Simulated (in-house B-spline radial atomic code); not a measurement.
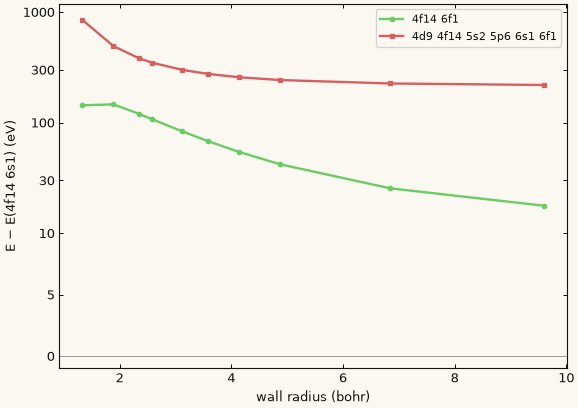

Lu²⁺ (Z = 71, 69 electrons); electrons: [Xe] 4f14 6s1 (high spin). It is put inside a hard spherical wall of varying radius. Method: non-relativistic PBE, spin-polarised, spherical fractional occupations, point nucleus, hard spherical wall, basis-set limit; computed with an in-house B-spline radial code. The plot shows the energy of other fillings against the starting one at the same radius, on a scale that is linear within ±10 eV and logarithmic beyond.

> Which of the fillings is lower at each radius?

Against 4f14 6s1: 4f14 6f1 lies 17.7 eV above it at 9.6 bohr and never crosses it, ending at 143.4 eV at 1.33 bohr; 4d9 4f14 5s2 5p6 6s1 6f1 lies 219.0 eV above it at 9.6 bohr and never crosses it, ending at 851.4 eV at 1.33 bohr. At the tightest wall the lowest of the fillings run is 4f14 6s1; others weren't tried.

Cost: 30 timed runs behind this needed 0.07 to 0.12 s of wall time each (median 0.08 s), on one thread (processor not recorded).
